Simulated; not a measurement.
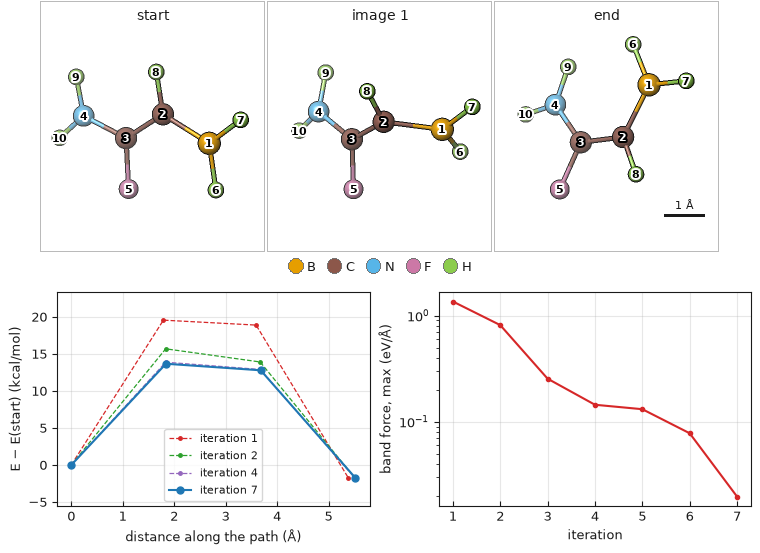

A nudged-elastic-band calculation for C$_{2}$H$_{5}$BFN. Images are numbered from 0 (start) to 3 (end). The plot follows the band through its iterations. A ball-and-stick model, seen at a tilt.

All numbers below come from RKS PBE0-D4/def2-SVP. Run with 2 movable images; no climbing image; force threshold 0.05 eV/Å; iteration limit 60; starting path by image-dependent pair potential.

> How did the profile develop, and is the result final?

The run is converged, with reservations. The band converged in 7 iterations. The largest component of the band force went from 1.4 to 0.02 eV/Å. No image climbed, so unless symmetry puts the highest image on the saddle point, the true maximum along this path can be higher. So few images resolve the path coarsely. The first iteration put the highest image at 19.6 kcal/mol. Forward barrier 13.7 kcal/mol, backward barrier 15.4 kcal/mol, with image 1 at the top; the reaction energy is −1.7 kcal/mol.

The run took 30 s on 2 threads of Intel(R) Xeon(R) Platinum 8488C (Sapphire Rapids), on a shared host, peak memory 0.2 GiB.
